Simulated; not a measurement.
# PaIr2As2 (ThCr2Si2 type): response to moved atoms and strain

Method: DFT PBE, scalar-relativistic, plane waves, PAW.

### 1 The starting structure

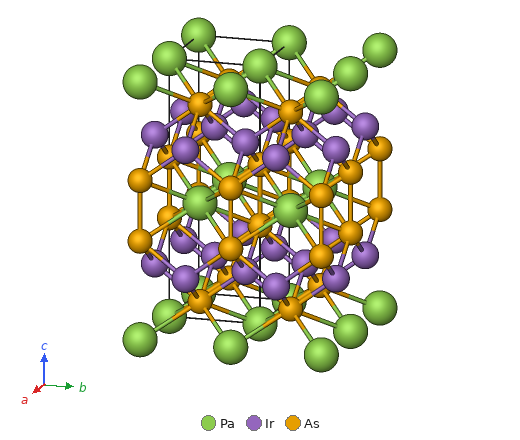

Start, viewed slightly off an axis; protactinium green, iridium purple, arsenic amber. 2×2×1 cells are drawn. Atoms on the faces are drawn again on the opposite ones. The cell drawn here is the conventional one, which holds 2 of the cells typed in the input.

As a file:

```
CELL_PARAMETERS angstrom
-2.00538 2.00538 5.61858
2.00538 -2.00538 5.61858
2.00538 2.00538 -5.61858
ATOMIC_POSITIONS crystal
Pa 0.00000 0.00000 0.00000
Ir 0.75000 0.25000 0.50000
Ir 0.25000 0.75000 0.50000
As 0.38225 0.38225 0.00000
As 0.61775 0.61775 0.00000
```

This cell comes from an earlier session at PBE: 18.076 Å³/atom at -0.01 GPa, on a 10×10×10 mesh.

The changes: atom 1 (Pa) moved 0.05 Å along z.

### 2 Atom 1 (Pa) moved 0.05 Å along z

Input file input.yaml:

```yaml
crystal:
  lattice:
    - [-2.0053849009, 2.0053849009, 5.6185801075]
    - [2.0053849009, -2.0053849009, 5.6185801075]
    - [2.0053849009, 2.0053849009, -5.6185801075]
  atoms:
    - { symbol: Pa, position: [0.0044495227, 0.0044495227, 0.0], spin: 0.05 }
    - { symbol: Ir, position: [0.75, 0.25, 0.5] }
    - { symbol: Ir, position: [0.25, 0.75, 0.5] }
    - { symbol: As, position: [0.3822505954, 0.3822505954, 0.0] }
    - { symbol: As, position: [0.6177494046, 0.6177494046, 0.0] }
basis:
  ecutwfc: 420
  ecutrho_ratio: 4
kpoints:
  mp_grid: { grid: [10, 10, 10] }
hamiltonian:
  xc: pbe
scf:
  occupations: { method: gaussian, width: 0.05 }
  lower_state_search: "off"
output:
  forces: true
  stress: true
  eigenvalues: true
  populations: true
  write_density: true
  write_potential: true
  elf: true
  volumetric_format: npy
magnetization:
  spin_polarized: true
checkpoint:
  read: start.run
  write: ck
  compress: false
  write_wavefunctions: false
  write_every: 100000
```

start.run holds the converged state of the cell before the atoms were moved.

On the command line:

```console
$ dft run input.yaml --threads 4 --pin off --max-ram 6144MiB --backend cpu --events-out ev --progress --plain --runs-dir out
```

**Question.** How long does this run take on 4 threads of Arm Neoverse N1, shared host, and how much memory does it need?

About 53 s, with a peak of 0.9 GiB.
